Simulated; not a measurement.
# P3O2: single-point calculation

System: P3O2 (R-3c, 10 atoms in the cell).
Method: DFT PBE, scalar-relativistic, plane waves, PAW, spin-polarised.

The structure was made by swapping elements on the sites of another compound; it need not be a known phase. It belongs to a series of runs on one base structure; here: anti-corundum type (R-3c, No. 167). Figures and captions count atoms from 1; the log counts them from 0 in places.

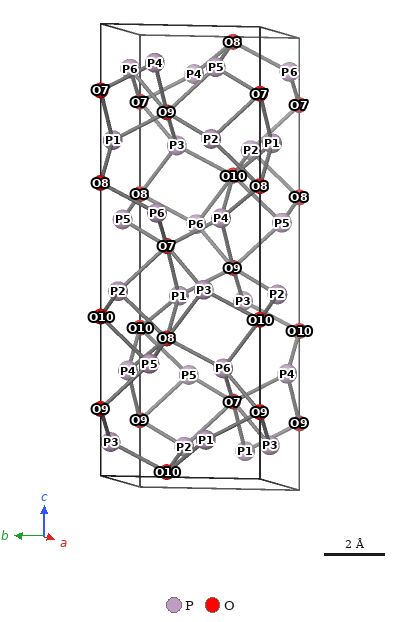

*The structure (ball-and-stick view of the cell 3 times as large as that of the calculation, set on its symmetry axes, seen at an oblique angle; atoms are numbered from 1 in the order of the input).*

Results in brief:

```json
{"quantity": "outcome", "value": "converged"}
{"quantity": "space group (tolerance 0.01 Å)", "value": "R-3c (167)"}
{"quantity": "electrons treated", "value": "54"}
{"quantity": "free energy", "value": "−6786.5536 eV"}
{"quantity": "Fermi energy", "value": "8.481 eV"}
{"quantity": "gap on the k-point mesh", "value": "none (metallic)"}
{"quantity": "net moment of the cell", "value": "0.00 μB"}
{"quantity": "integrated absolute moment", "value": "0.00 μB"}
{"quantity": "pressure", "value": "−0.09 GPa"}
{"quantity": "largest force (length of the vector)", "value": "0.932 eV/Å"}
{"quantity": "hardware", "value": "1 thread of Arm Neoverse V2, 24 GiB of memory available, shared host"}
{"quantity": "wall time", "value": "30 s"}
{"quantity": "peak memory", "value": "0.55 GiB"}
```

Notes:

The program warns: some starting moments were not kept.

Input:
```yaml
crystal:
  lattice:
    - [2.7835765254, 1.6070986562, 5.0665272875]
    - [-2.7835765254, 1.6070986562, 5.0665272875]
    - [0.0, -3.2141973125, 5.0665272875]
  atoms:
    - { symbol: P, position: [0.05625, 0.44375, 0.75] }
    - { symbol: P, position: [0.75, 0.05625, 0.44375] }
    - { symbol: P, position: [0.44375, 0.75, 0.05625] }
    - { symbol: P, position: [0.94375, 0.55625, 0.25] }
    - { symbol: P, position: [0.25, 0.94375, 0.55625] }
    - { symbol: P, position: [0.55625, 0.25, 0.94375] }
    - { symbol: O, position: [0.85218, 0.85218, 0.85218], spin: 1.0 }
    - { symbol: O, position: [0.64782, 0.64782, 0.64782], spin: 1.0 }
    - { symbol: O, position: [0.14782, 0.14782, 0.14782], spin: 1.0 }
    - { symbol: O, position: [0.35218, 0.35218, 0.35218], spin: 1.0 }
basis:
  ecutwfc: 420
kpoints:
  mp_grid: { grid: [6, 6, 6] }
hamiltonian:
  xc: pbe
scf:
  occupations: { method: gaussian, width: 0.1 }
  lower_state_search: "off"
output:
  forces: true
  stress: true
  eigenvalues: true
  populations: true
magnetization:
  spin_polarized: true
```

Command:
```bash
dft run input.yaml --threads 1 --pin off --max-ram 2560MiB --backend cpu --events-out ev --progress --plain --runs-dir out
```

The program's output:
```
Engine: dft, aarch64-unknown-linux-gnu
Pseudopotentials: kind: paw
Pseudopotential: P, paw, valence charge 5, recommended cutoff 420 eV (normal), P.paw
Pseudopotential: O, paw, valence charge 6, recommended cutoff 420 eV (normal), O.paw
Functional definition: PBE
  parameter kappa = 0.804
  parameter beta = 0.06672455060314922
  exchange = pbe_x(kappa = kappa, mu = beta*pi^2/3)
  correlation = pbe_c(beta = beta)
Crystal: 10 atoms, lattice volume = 135.990 Å³
Basis set: ecut = 420 eV, 2639 PW (Γ), exchange–correlation on 90×90×90 points (8 copies of the dense FFT grid, shifted against one another)
Bands: 39, of which v1, the nominal top of the filled ones, is band 27 counted from 1 (26 counted from 0)
Symmetry: 12 space group operations
Space group: R-3c (ITA 167), of the structure as read, at distance tolerance 5.1e-5 Å
Magnetic group: BNS 167.103 (UNI 1333), of the structure as read, at distance tolerance 5.1e-5 Å
k-points: 32 of 216
Non-local potential: P, projectors of the file, l = 0: 2, l = 1: 2, l = 2: 2
Non-local potential: O, projectors of the file, l = 0: 2, l = 1: 2, l = 2: 1
PAW form: soft (Blöchl's): semilocal exchange-correlation on the pseudo side does not see the compensation charge
PAW one-centre angular grid: P, 110 points (default); XC on 64 Gauss nodes
PAW one-centre angular grid: O, 110 points (default); XC on 64 Gauss nodes
Initial density: superposition of atomic densities (chi_scale 0.1, normalization cell, long waves kept (reshape's long-wave potential 0.04 eV rms))
Starting moments: Σ|m| = 4 μB on 4 of 10 sites
Initial wavefunctions: pseudopotential atomic-orbital guess
Functional: x = pbe(κ = 0.804, μ = 0.2195149727645171), c = pbe(β = 0.06672455060314922)
iter 1 solved again at ethr=2.90e-3 eV; its pass at ethr=3.10e-3 eV (dr2=1.57e0 eV) is discarded
SCF iter   1: F=—  HF=-6785.853676 eV  |F-HF|=—  |Δ(HF+E_count)|=         —  Δρ=4.92e-2 (↑4.92e-2 ↓2.57e-2)  dr2=1.56e0  dr2_m=1.52e0  M=0.938 μB ∫|m|=1.450 μB  β_m=0.30  ethr=2.90e-3  ⟨swp⟩=1.0  Hψ=16271  notcnv=0
preconditioner: auto → Kerker (q_TF=auto, 2.339 Å⁻¹)  [metal: Δε(μ)=0.006 eV  Ē_g=9.774 eV  σ=0.100 eV  W_gap=0.04  n_scr=26 (ndim 8)  ℏωp=23.4 eV  f_vac=0.000  D(μ)=3.72/eV (n_scr^D=20)]
spin=Collinear: Kerker preconditioning applied to the charge; magnetization (m = ρ↑ − ρ↓) channel mixes plain (no charge-response kernel on spin).
SCF iter   2: F=—  HF=-6786.022511 eV  |F-HF|=—  |Δ(HF+E_count)|=   1.69e-1  Δρ=3.13e-2 (↑3.13e-2 ↓2.84e-2)  dr2=4.51e-1  dr2_m=1.01e0  M=0.736 μB ∫|m|=1.163 μB  β_m=0.30  ethr=2.88e-3  ⟨swp⟩=2.2  Hψ=3632  notcnv=0
SCF iter   3: F=—  HF=-6786.215055 eV  |F-HF|=—  |Δ(HF+E_count)|=   1.93e-1  Δρ=2.38e-2 (↑2.31e-2 ↓2.38e-2)  dr2=2.14e-1  dr2_m=6.42e-1  M=0.604 μB ∫|m|=0.971 μB  β_m=0.30  ethr=8.36e-4  ⟨swp⟩=1.4  Hψ=2759  notcnv=0  defer=15
SCF iter   4: F=—  HF=-6786.315362 eV  |F-HF|=—  |Δ(HF+E_count)|=   1.00e-1  Δρ=1.88e-2 (↑1.88e-2 ↓1.76e-2)  dr2=1.02e-2  dr2_m=4.09e-1  M=0.494 μB ∫|m|=0.815 μB  β_m=0.30  ethr=3.96e-4  ⟨swp⟩=2.3  Hψ=4421  notcnv=0  defer=34
SCF iter   5: F=—  HF=-6786.400288 eV  |F-HF|=—  |Δ(HF+E_count)|=   8.49e-2  Δρ=1.48e-2 (↑1.45e-2 ↓1.48e-2)  dr2=5.01e-3  dr2_m=2.65e-1  M=0.406 μB ∫|m|=0.682 μB  β_m=0.30  ethr=1.89e-5  ⟨swp⟩=2.2  Hψ=4015  notcnv=0  defer=34
SCF iter   6: F=—  HF=-6786.454992 eV  |F-HF|=—  |Δ(HF+E_count)|=   5.47e-2  Δρ=1.21e-2 (↑1.21e-2 ↓1.14e-2)  dr2=8.18e-4  dr2_m=1.73e-1  M=0.334 μB ∫|m|=0.572 μB  β_m=0.30  ethr=9.27e-6  ⟨swp⟩=2.0  Hψ=3904  notcnv=0  defer=34
SCF iter   7: F=—  HF=-6786.488773 eV  |F-HF|=—  |Δ(HF+E_count)|=   3.38e-2  Δρ=9.64e-3 (↑9.44e-3 ↓9.64e-3)  dr2=1.93e-4  dr2_m=1.13e-1  M=0.276 μB ∫|m|=0.479 μB  β_m=0.30  ethr=1.52e-6  ⟨swp⟩=2.0  Hψ=4121  notcnv=0  defer=34
SCF iter   8: F=—  HF=-6786.510751 eV  |F-HF|=—  |Δ(HF+E_count)|=   2.20e-2  Δρ=7.77e-3 (↑7.77e-3 ↓7.73e-3)  dr2=1.66e-5  dr2_m=7.49e-2  M=0.228 μB ∫|m|=0.401 μB  β_m=0.30  ethr=3.58e-7  ⟨swp⟩=3.2  Hψ=4830  notcnv=0  defer=36
Mixer restart at iter 8: flushing history
spin-set hold released at iteration 8 (site moments contracting): the magnetisation degrees of freedom join the quasi-Newton model from the next iteration; the mixer history was flushed
SCF iter   9: F=—  HF=-6786.525068 eV  |F-HF|=—  |Δ(HF+E_count)|=   1.43e-2  Δρ=6.33e-3 (↑6.30e-3 ↓6.33e-3)  dr2=1.42e-5  dr2_m=4.97e-2  M=0.188 μB ∫|m|=0.336 μB  β_m=0.49  ethr=3.07e-8  ⟨swp⟩=3.6  Hψ=6498  notcnv=0  defer=115
SCF iter  10: F=—  HF=-6786.551428 eV  |F-HF|=—  |Δ(HF+E_count)|=   2.64e-2  Δρ=1.85e-3 (↑1.85e-3 ↓1.47e-3)  dr2=1.78e-4  dr2_m=3.42e-3  M=0.056 μB ∫|m|=0.106 μB  β_m=0.68  ethr=2.64e-8  ⟨swp⟩=4.4  Hψ=7514  notcnv=0  defer=126
SCF iter  11: F=—  HF=-6786.553552 eV  |F-HF|=—  |Δ(HF+E_count)|=   2.12e-3  Δρ=3.14e-4 (↑2.03e-4 ↓3.14e-4)  dr2=1.92e-4  dr2_m=3.62e-5  M=0.007 μB ∫|m|=0.017 μB  β_m=0.64  ethr=2.64e-8  ⟨swp⟩=3.6  Hψ=6167  notcnv=0  defer=159
SCF iter  12: F=—  HF=-6786.553571 eV  |F-HF|=—  |Δ(HF+E_count)|=   1.81e-5  Δρ=1.28e-4 (↑1.28e-4 ↓1.02e-4)  dr2=1.04e-5  dr2_m=1.41e-5  M=0.005 μB ∫|m|=0.011 μB  β_m=0.80  ethr=2.64e-8  ⟨swp⟩=2.4  Hψ=4361  notcnv=0  defer=183
SCF iter  13: F=—  HF=-6786.553604 eV  |F-HF|=—  |Δ(HF+E_count)|=   3.30e-5  Δρ=2.56e-5 (↑2.56e-5 ↓2.31e-5)  dr2=7.36e-8  dr2_m=7.20e-7  M=0.002 μB ∫|m|=0.003 μB  β_m=0.90  ethr=1.93e-8  ⟨swp⟩=2.0  Hψ=4158  notcnv=0  defer=190
iter 14 did not close the SCF: its close was put off for a magnetic moment that had not settled (scf_convergence_deferred on its scf_iter line)
SCF iter  14: F=-6786.553606 eV  HF=-6786.553606 eV  |F-HF|=4.73e-8  |Δ(HF+E_count)|=   2.08e-6  Δρ=5.04e-6 (↑5.04e-6 ↓4.78e-6)  dr2=5.84e-9  dr2_m=2.87e-8  M=0.000 μB ∫|m|=0.001 μB  β_m=0.95  ethr=1.36e-10  ⟨swp⟩=11.0  Hψ=13211  notcnv=0
iter 15 did not close the SCF: its close was put off for a magnetic moment that had not settled (scf_convergence_deferred on its scf_iter line)
SCF iter  15: F=-6786.553606 eV  HF=-6786.553606 eV  |F-HF|=3.44e-10  |Δ(HF+E_count)|=   8.73e-8  Δρ=4.29e-7 (↑4.22e-7 ↓4.29e-7)  dr2=8.92e-11  dr2_m=2.12e-10  M=0.000 μB ∫|m|=0.000 μB  β_m=0.98  ethr=1.08e-11  ⟨swp⟩=2.0  Hψ=8581  notcnv=0
SCF iter  16: F=-6786.553606 eV  HF=-6786.553606 eV  |F-HF|=1.46e-11  |Δ(HF+E_count)|=  5.31e-10  Δρ=1.09e-7 (↑8.83e-8 ↓1.09e-7)  dr2=1.85e-11  dr2_m=1.01e-11  M=0.000 μB ∫|m|=0.000 μB  ethr=1.00e-12  ⟨swp⟩=1.0  Hψ=6511  notcnv=0
WARN: the starting moments were not kept: the SCF closed with an absolute magnetisation of 9.6e-6 μB, where they sum to 4 μB in size (4 sites). That is at most 0.1 of that sum. Measured as dr2_m measures the in/out step, that magnetisation stands 5.3e-12 eV from none, at or under the dr2_threshold of 1.0e-7 eV: it is no larger than a step whose dr2_m would equal this threshold. The system may hold no moment; this SCF shows only that its start led to no more than that. To try another start: raise the starting moments (crystal.atoms[].spin, magnetization.per_species, magnetization.initial_magnetization, or on a non-collinear deck that types none of these the spinor_matrix: blocks that start its atoms; where the total moment is fixed, keep their sum and leave initial_magnetization as it is; typed ones take the place of any that the run laid by itself, positive ones on a crystal's lanthanoids without a Hubbard term where scf.initial_density.shell_occupations: [] is typed) or, if the notice of its spin-set hold's release reads "site moments contracting" or "site moments show no strong build", lengthen the hold (scf.mixing.spin_hold: { on: { confirm: 4 } }). Each may lead to a state that holds a moment. A second SCF, from the converged charge density, with the starting moments and any scf.initial_density.shell_occupations laid on it anew, would have followed, and was not run: the deck does not ask for one (magnetization.retry_lost_moments is false, the default). To let it run, set magnetization.retry_lost_moments: true and run the deck again, where that key's refused combinations let it; where memory then withholds it, that run's warning says so.
SCF 1 converged in 16 iterations: F = -6786.553606 eV  dr2 = 1.85e-11
  greatest PAW one-centre occupation: 0.892 electrons in one spin orbital (limit 2), on the O atom at site 9 (counted from 0), in its partial waves of l = 0
```

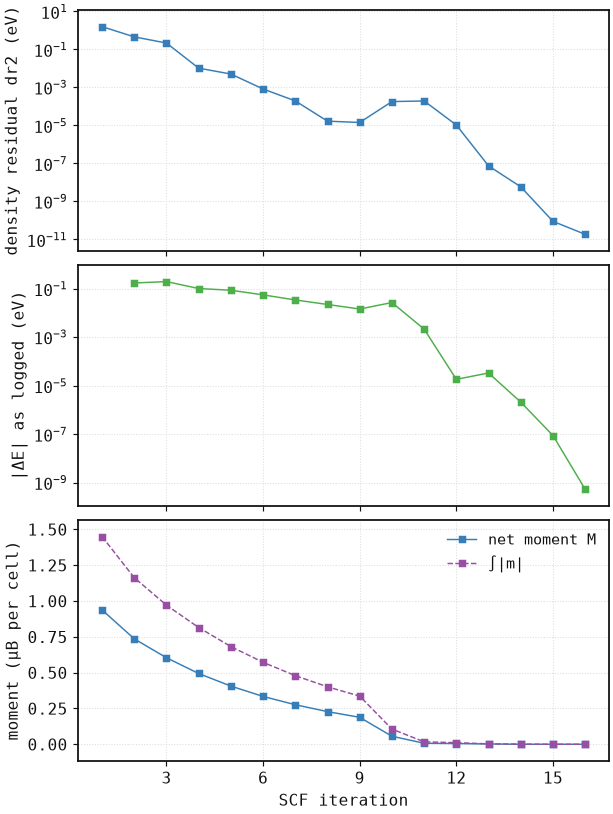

*Convergence of the self-consistent field: density residual dr2, size of the energy change and magnetic moment against the SCF iteration.*

The residual comes down, with one marked jump up, by a factor of about 15, at step 10. The net moment goes from 0.9 to 0.0 μB per cell, and ∫|m| falls to zero.

```
SCF converged after 16 iterations
Magnetization: 0.0000 μB (27.0000 up, 27.0000 down)
Absolute magnetization: 0.0000 μB (∫|ρ↑−ρ↓|, with the PAW one-centre terms)
Spin contamination: 0.0000 ħ² per cell (⟨S²⟩ above its minimum at these occupations)
Per-site moments (μB) at R_I (Å): [(3.9085480958059345e-7, 0.8949401596008459), (3.9085480959434095e-7, 0.8949401596008457), (3.9085480959798505e-7, 0.8949401596008455), (3.908548095545253e-7, 0.8949401596008457), (3.9085480960949575e-7, 0.8949401596008452), (3.908548095639321e-7, 0.8949401596008455), (-6.699648165906031e-7, 0.8949401596008455), (-6.699648165306199e-7, 0.8949401596008452), (-6.699648166041325e-7, 0.8949401596008455), (-6.699648164894536e-7, 0.8949401596008459)]
Free energy (F): -6786.553606 eV
Harris-Foulkes:  -6786.553606 eV  (|F-HF|=1.46e-11)
Internal energy: -6786.529597 eV  (E = F + TS)
E sigma→0 (E₀):  -6786.541602 eV
Entropy (-TS):   -0.024008 eV (-2.401 meV/atom)
Fermi energy:    8.481102 eV
--- Per-component energies (eV) ---
  E_band       = 35.555806
  E_kinetic    = 1087.647432
  E_local      = -1788.918754  (includes V_loc(G=0)·N_el)
  E_nonlocal   = 394.947618
  E_hartree    = 623.249411
  E_xc         = -649.678885
  E_vxc        = -723.265354  (∫ρ·V_xc dr)
  E_paw        = -4041.936386  (= ΣΔE_a)
  E_vpaw       = -181.363159  (= ΣTr[D̂ρ^β])
  E_aug_tail   = 0.009069  (compensation charges beyond the density's cutoff)
  E_ewald      = -2411.849102
  E_smearing   = -0.024008  (= −TS)
  E_closure    = 0.000000  (closes the sum)
  Σ components = -6786.553606   (vs F -6786.553606, Δ=0.00e0)
--- Forces (eV/Å), atoms counted from 1 ---
  atom   1  P      0.93221844     0.00000000     0.00000000
  atom   2  P     -0.46610922     0.80732485     0.00000000
  atom   3  P     -0.46610922    -0.80732485    -0.00000000
  atom   4  P     -0.93221844     0.00000000    -0.00000000
  atom   5  P      0.46610922    -0.80732485    -0.00000000
  atom   6  P      0.46610922     0.80732485     0.00000000
  atom   7  O      0.00000000    -0.00000000     0.33941215
  atom   8  O      0.00000000     0.00000000    -0.33941215
  atom   9  O     -0.00000000     0.00000000    -0.33941215
  atom  10  O     -0.00000000    -0.00000000     0.33941215
  max |Σ_I F_I| component: 1.62e-16 eV/Å
--- Stress (GPa, compression-positive) ---
       -0.906999       0.000000      -0.000000
        0.000000      -0.906999      -0.000000
        0.000000      -0.000000       1.558667
  P = ⅓ Tr σ = -0.0851 GPa (-0.851 kbar)
--- Band table (eV; the first three rows and the last of 64) ---
  k-point 0 ↑: bands = ["-12.1388", "-11.2273", "-11.1162", "-10.8531", "-3.0368", "-2.4690", "-2.4690", "-1.4709", "-1.3629", "-1.3629", "0.3966", "0.3966", "1.0818", "2.0476", "2.2960", "2.2960", "3.1915", "3.6357", "3.6357", "6.4272", "6.4272", "6.4650", "6.7890", "7.4976", "7.4976", "8.1610", "8.9179", "8.9179", "9.3308", "9.7667", "9.7667", "9.8337", "9.8337", "10.3430", "10.4941", "11.0336", "11.0336", "12.5194", "12.5194"]
  k-point 1 ↑: bands = ["-12.0664", "-11.2330", "-11.1596", "-10.8953", "-3.0661", "-2.4711", "-2.4399", "-1.6867", "-1.5638", "-1.4233", "0.6646", "0.7493", "0.9741", "2.2361", "2.6213", "2.8177", "3.1097", "3.6108", "3.7552", "5.5194", "6.1376", "6.2074", "6.8542", "7.1541", "7.3970", "8.2565", "8.7852", "9.2425", "9.5137", "9.6198", "9.7590", "9.9575", "10.1154", "10.2806", "10.5780", "10.9820", "11.1265", "12.1255", "12.4000"]
  k-point 2 ↑: bands = ["-11.8684", "-11.3530", "-11.1755", "-10.9971", "-3.0016", "-2.4419", "-2.3477", "-2.1779", "-1.8948", "-1.6642", "1.2432", "1.3710", "1.4186", "2.7179", "2.8054", "2.9836", "3.4287", "3.6266", "4.2257", "4.5946", "5.4209", "5.7372", "6.5070", "6.7953", "7.0012", "8.4406", "8.5924", "8.6558", "9.0037", "10.0599", "10.1259", "10.1505", "10.5238", "10.5407", "10.9112", "10.9461", "11.0757", "11.7706", "12.2098"]
  k-point 31 ↓: bands = ["-11.7039", "-11.7039", "-10.9979", "-10.9979", "-2.4390", "-2.4390", "-2.1683", "-2.1683", "-2.1683", "-2.1683", "1.8721", "1.8721", "1.8721", "1.8721", "2.2196", "2.2196", "4.4333", "4.4333", "4.6357", "4.6357", "4.6357", "4.6357", "6.5856", "6.5856", "7.5202", "7.5202", "7.5202", "7.5202", "10.3376", "10.3376", "10.5521", "10.5521", "10.5521", "10.5521", "11.3262", "11.3262", "11.3262", "11.3262", "11.8105"]
--- Löwdin populations: 10 sites ---
  site symbol       q [e]    m [muB]
     0      P      4.5417     0.0000
     1      P      4.5417     0.0000
     2      P      4.5417     0.0000
     3      P      4.5417     0.0000
     4      P      4.5417     0.0000
     5      P      4.5417     0.0000
     6      O      6.5419    -0.0000
     7      O      6.5419    -0.0000
     8      O      6.5419    -0.0000
     9      O      6.5419    -0.0000
  spilling = 0.010781 (of n_electrons = 54.000000)
```

File populations.tsv:
```
# site	symbol	l	j	q_up	q_dn
# orbitals = lowdin
# n_electrons = 54.000000
# spilling = 0.010781
0	P	0_3S	-	0.961770	0.961770
0	P	1_3P	-	1.309093	1.309092
1	P	0_3S	-	0.961770	0.961770
1	P	1_3P	-	1.309093	1.309092
2	P	0_3S	-	0.961770	0.961770
2	P	1_3P	-	1.309093	1.309092
3	P	0_3S	-	0.961770	0.961770
3	P	1_3P	-	1.309093	1.309092
4	P	0_3S	-	0.961770	0.961770
4	P	1_3P	-	1.309093	1.309092
5	P	0_3S	-	0.961770	0.961770
5	P	1_3P	-	1.309093	1.309092
6	O	0_2S	-	0.960148	0.960148
6	O	1_2P	-	2.310786	2.310787
7	O	0_2S	-	0.960148	0.960148
7	O	1_2P	-	2.310786	2.310787
8	O	0_2S	-	0.960148	0.960148
8	O	1_2P	-	2.310786	2.310787
9	O	0_2S	-	0.960148	0.960148
9	O	1_2P	-	2.310786	2.310787
```

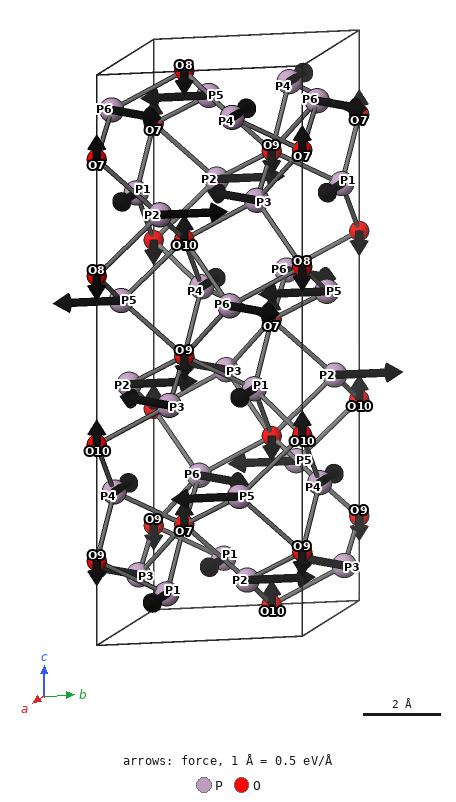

*Forces on the atoms as black arrows (ball-and-stick view of the cell 3 times as large as that of the calculation, set on its symmetry axes, seen slightly off an axis; atoms are numbered from 1 in the order of the input).*

The largest act on all 6 P atoms (0.93 eV/Å); all 4 O atoms (0.34 eV/Å). The geometry is not a stationary point of this energy.

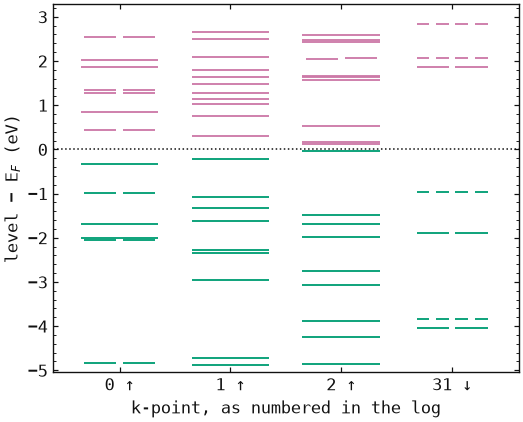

*Kohn–Sham levels near the Fermi level (dotted) at the few k-points that the log prints; levels within 0.02 eV of each other stand side by side.*

The system is metallic on the full mesh.
